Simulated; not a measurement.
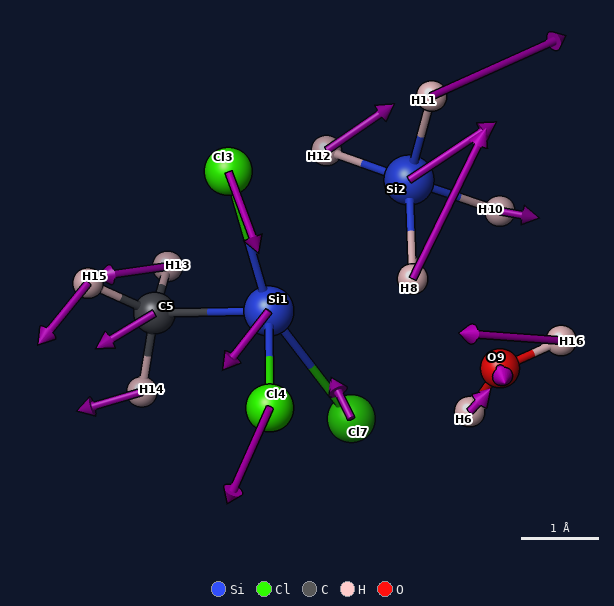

A relaxation of CH₉Cl₃OSi₂ (started from a transition state, displaced along its imaginary mode). The starting structure is drawn; purple arrows show the displacements, at their true length. The two geometries are superimposed by the best rigid fit.

A ball-and-stick model, seen at a tilt.

The calculation used RKS PBE0-D4/def2-TZVP.

The input:
```yaml
crystal:
  periodic: [false, false, false]
  atoms:
    - {symbol: Si, position_ang: [0.106545, -0.754298, -0.548439]}
    - {symbol: Si, position_ang: [-0.575480, 0.599052, 1.560380]}
    - {symbol: Cl, position_ang: [-0.416243, -2.271676, 0.927125]}
    - {symbol: Cl, position_ang: [1.952154, -1.459816, -1.033517]}
    - {symbol: C, position_ang: [-1.292814, -1.119331, -1.724202]}
    - {symbol: H, position_ang: [2.031150, 1.422871, -0.138951]}
    - {symbol: Cl, position_ang: [0.371563, 1.288020, -1.515707]}
    - {symbol: H, position_ang: [0.830021, 0.357452, 0.864316]}
    - {symbol: O, position_ang: [2.285464, 1.196438, 0.701041]}
    - {symbol: H, position_ang: [-0.384961, 2.061927, 1.637073]}
    - {symbol: H, position_ang: [-0.424171, -0.053629, 2.871302]}
    - {symbol: H, position_ang: [-1.929141, 0.339917, 0.977789]}
    - {symbol: H, position_ang: [-2.190555, -0.573622, -1.433293]}
    - {symbol: H, position_ang: [-0.992168, -0.787376, -2.716358]}
    - {symbol: H, position_ang: [-1.514396, -2.186670, -1.719699]}
    - {symbol: H, position_ang: [2.143032, 1.940641, 1.291041]}
basis:
  gaussian: {orbitals: def2-TZVP}
hamiltonian: {xc: pbe0, dispersion: d4}
relax: {f_tol: 0.005, max_steps: 200}
```

Run as
```bash
dft run in.yaml --threads 4 --pin off --events-out ev --progress --plain --max-ram 66560MiB --backend cuda --devices 0, --max-vram 37GiB
```

**Atoms of which element are displaced furthest, and by how much?**

Hydrogen: up to 2.46 Å, against 1.60 Å for chlorine.

**What happened in the run?**

After 79 accepted moves (91 points after the start) the energy has fallen by 220.2 kJ/mol. Largest force component: 4 eV/Å at the start, 0.0032 eV/Å at the end. The line search rejected the trial steps at points 13, 15, 22, 33, 40, 43, 55, 61 and more of the run, counted from 0. The forces were under the threshold at step 65 (counted from 0), but the run went on from there. H11 moves most after the best rigid fit: 2.46 Å. By element the largest moves are H 2.46 Å, Cl 1.60 Å, Si 1.41 Å, C 0.93 Å, O 0.52 Å. Among the contacts that change: Si1–H8 1.938 → 4.768 Å, Si1–Si2 2.597 → 4.912 Å, Si2–Cl3 2.944 → 4.067 Å, Si2–Cl7 3.291 → 4.059 Å. Among the angles between lasting bonds that change: Cl3–Si1–Cl7 160.1° → 107.6°, C5–Si1–Cl7 89.7° → 110.3°, H8–Si2–H12 127.2° → 109.4°.

The PBE0-D4/def2-TZVP run behind this (16 atoms in its input) took 2.6 min (wall time) on one NVIDIA H100 GPU, with 4 threads of AMD EPYC 7R13. The host and GPU were shared with other jobs. The program was a development build.
